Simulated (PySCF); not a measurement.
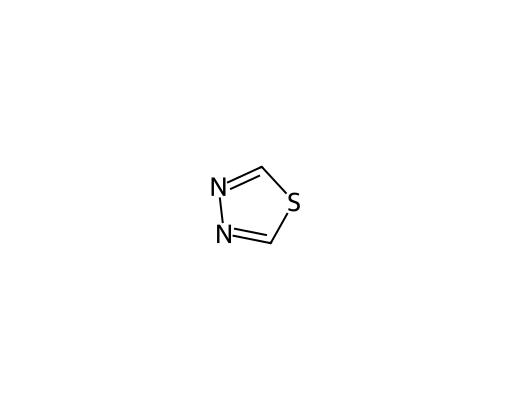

Skeletal drawing of a molecule.

**Give its SMILES.**

c1nncs1

**What is the molecular formula?**

C2H2N2S.

**An optimisation with PBE0-D3(BJ)/def2-SVP gave a structure of which point group?**

C2v.

The parts below concern this one geometry. Atoms keep their numbers from picture to picture. The geometry was computed by an optimisation with PBE0-D3(BJ)/def2-SVP. No frequency run is at hand to confirm it as a minimum.

### Geometry

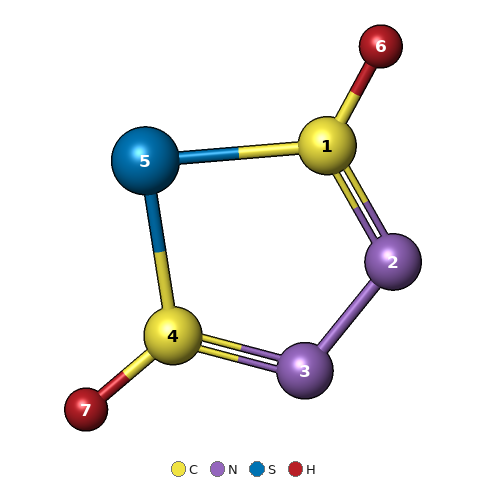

Atoms carry their numbers in the input. No frequency run is at hand to confirm it as a minimum.

**What is the geometry at N2?**

N2 has 2 neighbours (C1 at 1.30, N3 at 1.35 Å); the arrangement is bent.

**Describe the coordination of atom 1.**

C1 has 3 neighbours (N2 at 1.30, S5 at 1.73, H6 at 1.09 Å); the arrangement is trigonal planar.

**Describe the coordination of atom 5.**

S5 has 2 neighbours (C1 at 1.73, C4 at 1.73 Å); the arrangement is bent.

**What is the dihedral angle N2–N3–C4–S5?**

0° in size, that is syn (eclipsed).

### Quadrupole coupling

No frequency run is at hand to confirm it as a minimum. Electric field gradients from the ground-state density, B3LYP/cc-pVTZ (PySCF 2.14.0), non-relativistic apart from any core potentials.

Give the largest field-gradient component, the quadrupole coupling constant and the asymmetry for 14N at N2 (Q = 20.44 mb), 33S at S5 (Q = −67.81 mb).

```tsv
atom	V_zz (a.u.)	e²qQ/h (MHz)	η
N2	−1.087	−5.22	0.08
S5	1.420	−22.6	0.46
```

### Polarisability

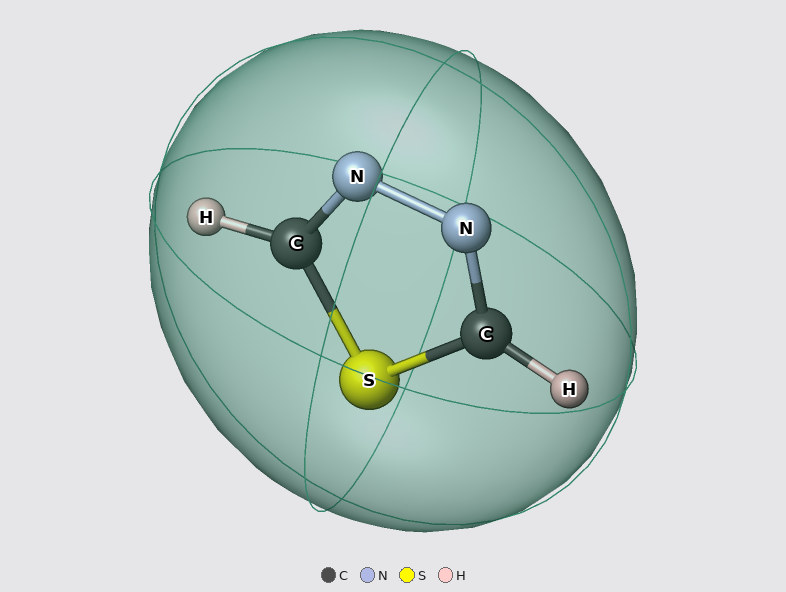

The ellipsoid shows the static dipole polarisability: its half-axes are proportional to the principal values. No frequency run is at hand to confirm it as a minimum. Level of theory: PBE0/def2-SVPD (PySCF 2.14.0).

**Give the principal values, the mean and the anisotropy.**

Principal values 35.0, 58.9, 61.7 bohr³; mean 51.9 bohr³ (7.69 Å³); anisotropy 25.4 bohr³, so the longest axis is 1.76 times the shortest.

### Excitation

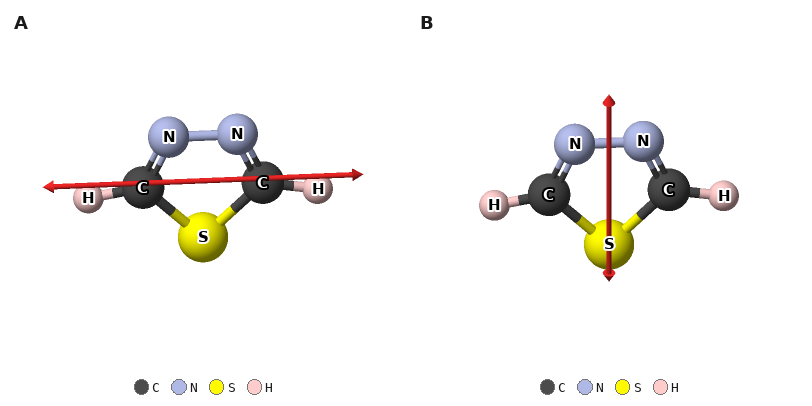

The double arrows show the directions of two transition dipoles from the ground state (lengths mean nothing). No frequency run is at hand to confirm it as a minimum. Method: TDDFT PBE0/6-31G*, vertical, gas phase, core orbitals frozen in the response (PySCF 2.14.0).

**One belongs to singlet state 4 and one to singlet state 8. Which is which?**

A: state 4, 6.50 eV (191 nm), oscillator strength 0.078, mainly HOMO−1 → LUMO (weight 0.95).
B: state 8, 7.13 eV (174 nm), oscillator strength 0.082, of mixed character, with the largest part HOMO → LUMO+1 (weight 0.39).

Wall-clock times with 7 atoms in the input: TDDFT PBE0/6-31G*, 4.5 s; PBE0-D3(BJ)/def2-SVP geometry optimisation, 17 s; B3LYP/cc-pVTZ indirect spin-spin coupling, 22 s; TDDFT PBE0/def2-SVPD, 41 s. They ran on one thread (processor not recorded). Each time covers all that its run computed.
